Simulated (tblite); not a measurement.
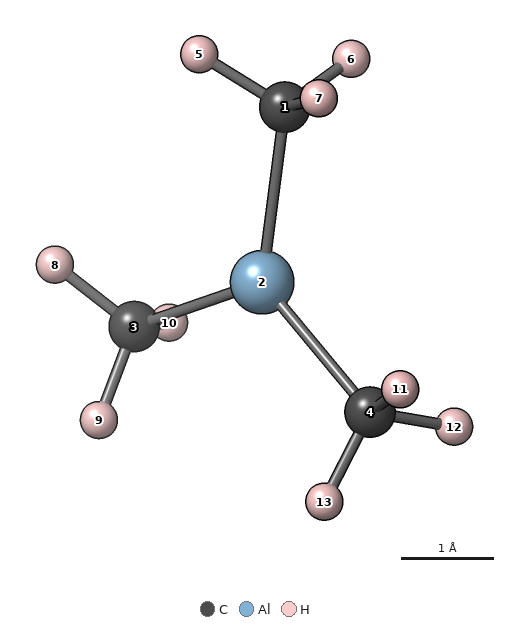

The input geometry (ball-and-stick view, seen at a tilt; atoms are numbered from 1 in the order of the input). Sticks mark near contacts. Bond lengths as drawn: Al–C 2.00 Å and C–H 1.09 to 1.10 Å.

Run report: C$_{3}$H$_{9}$Al, geometry relaxation

System: C$_{3}$H$_{9}$Al, SMILES [CH3][Al]([CH3])[CH3].
Method: GFN2-xTB, R-SCC (tblite 0.8.0).

The geometry comes from this level: GFN2-xTB.

## The input (job.py)
```python
# GFN2-xTB geometry optimisation with ASE
import json
import numpy as np
from ase.io import read
from tblite.ase import TBLite
from ase.units import Hartree
from ase.units import Debye
from ase.optimize import BFGS

molecule = read("input.xyz")
start = molecule.get_positions()

molecule.calc = TBLite(method="GFN2-xTB", charge=0, multiplicity=1, verbosity=0)
opt = BFGS(molecule, trajectory="opt.traj", logfile="-")
done = opt.run(fmax=0.1, steps=400)
print("converged:", done, "after", opt.nsteps, "steps")
print(f"Potential energy: {molecule.get_potential_energy() / Hartree:.6f} Eh")
print(f"Dipole: {np.linalg.norm(molecule.get_dipole_moment()) / Debye:.4f} D")
print("Charges:", np.round(molecule.get_charges(), 4))
print("Final positions (angstrom):")
for a in molecule:
    print(f"{a.symbol:<2} {a.x:12.6f} {a.y:12.6f} {a.z:12.6f}")
print(f"largest displacement {np.linalg.norm(molecule.positions - start, axis=1).max():.4f} angstrom")
json.dump(dict(energy=molecule.get_potential_energy(), forces=molecule.get_forces().tolist(), dipole=molecule.get_dipole_moment().tolist(), charges=molecule.get_charges().tolist(),
               symbols=molecule.get_chemical_symbols(), start=start.tolist(), final=molecule.positions.tolist(), success=bool(done)), open("results.json", "w"))
```

## File input.xyz
```
13

C     -0.514580     1.735460    -0.834450
Al     0.013760    -0.002200    -0.007750
C      1.234590    -0.025910     1.570310
C     -0.711310    -1.710820    -0.740660
H      0.260300     2.502060    -0.726170
H     -1.420870     2.154800    -0.385520
H     -0.722840     1.640210    -1.905610
H      1.939130     0.812590     1.564660
H      1.829940    -0.943680     1.626370
H      0.691120     0.041410     2.518970
H     -0.911740    -1.648420    -1.815770
H     -1.659150    -2.001500    -0.272940
H     -0.028350    -2.554000    -0.591430
```

Hardware: 1 thread of Intel Xeon @ 2.50GHz (Skylake/Cascade Lake), 189 GiB of memory available, shared host.

Launched with:
```bash
python job.py
```

## The program's output
```
Step     Time          Energy          fmax
BFGS:    0 19:07:34     -327.381061        0.034875
converged: True after 0 steps
Potential energy: -12.031032 Eh
Dipole: 0.0516 D
Charges: [-0.215   0.2466 -0.2149 -0.2148  0.046   0.0405  0.046   0.0462  0.0462
  0.0406  0.0461  0.0404  0.046 ]
Final positions (angstrom):
C     -0.514580     1.735460    -0.834450
Al     0.013760    -0.002200    -0.007750
C      1.234590    -0.025910     1.570310
C     -0.711310    -1.710820    -0.740660
H      0.260300     2.502060    -0.726170
H     -1.420870     2.154800    -0.385520
H     -0.722840     1.640210    -1.905610
H      1.939130     0.812590     1.564660
H      1.829940    -0.943680     1.626370
H      0.691120     0.041410     2.518970
H     -0.911740    -1.648420    -1.815770
H     -1.659150    -2.001500    -0.272940
H     -0.028350    -2.554000    -0.591430
largest displacement 0.0000 angstrom
```

## Key numbers

```tsv
quantity	value
outcome	converged
total energy	−12.031032 hartree
largest force	0.035 eV/Å
dipole moment	0.05 D
wall time	1.5 s
peak memory	0.11 GiB
```

Settings chosen away from the usual ones: fmax. These settings are looser than, or depart from, a standard set-up, so the numbers are not reference values for this system.
